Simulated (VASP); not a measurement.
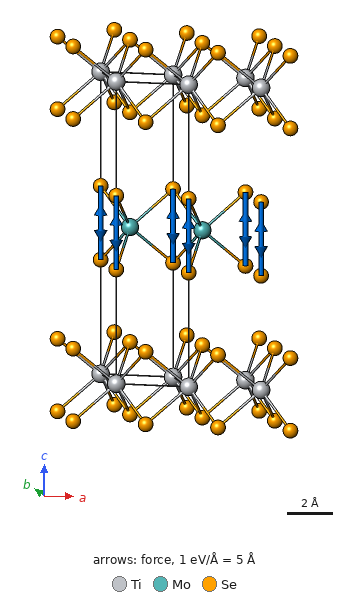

Starting geometry of a crystal of TiMoSe4 (a generated structure, set up in P-6m2) with the computed forces as blue arrows. Style: ball-and-stick. Shown: the cell of the calculation, repeated 2 × 1 × 1 with one cell outlined, slightly off an axis.

The run lets cell and atoms move.

The calculation used Kohn-Sham DFT of a periodic cell, PBE, VASP PAW PBE potentials, recommended in VASP.

Input file:
```
PREC = Normal
ENCUT = 520
EDIFF = 1E-4
ISMEAR = 0
SIGMA = 0.15
LREAL = F
LASPH = T
NELM = 60
ALGO = Fast
ISIF = 3
LWAVE = F
LCHARG = F
GGA = PE
IBRION = 2
NSW = 24
EDIFFG = -0.08
```

Run as
```bash
cat potpaw_PBE.64/Ti_sv/POTCAR potpaw_PBE.64/Mo_sv/POTCAR potpaw_PBE.64/Se/POTCAR > POTCAR
mpirun -np 1 vasp_std > vasp.out
```

What follows when this structure is relaxed?

Answer. It isn't relaxed: the largest force vector, on Se atoms, is 0.51 eV/Å. The atoms end up moving mostly along the starting forces (cosine between the two patterns 0.93). The largest moves relative to the cell, 0.054 Å, are those of Se atoms. Ti and Mo stay in place. The drawn cell changes as follows: a = b 3.420 → 3.400 Å (−0.6 %), c 13.680 → 13.945 Å (+1.9 %); the volume changes by +0.7 %. Some distances before and after: Mo–Se 2.585 → 2.562 Å, Se–Ti 2.568 → 2.556 Å. The space group stays P-6m2 (No. 187). The energy falls by 4.3 meV per atom in 10 geometry steps. Largest force component: 0.51 eV/Å at the start, 0.078 eV/Å at the end. The pressure goes from −1.85 to 0.46 GPa. At step 1 the optimiser overshot: the energy rose above the start, and later steps came back. It ran on 1 thread of Intel(R) Xeon(R) 6975P-C (Granite Rapids) (shared host).

Limits of the set-up: without a dispersion correction the spacing of layers or molecules that only dispersion holds together is unreliable.

Time and hardware: the PBE cell relaxation behind this (6 atoms in its input) took 73 s (wall time) on one MPI rank of Intel Xeon 6975P-C (Granite Rapids). The machine was shared, so the time is rough.
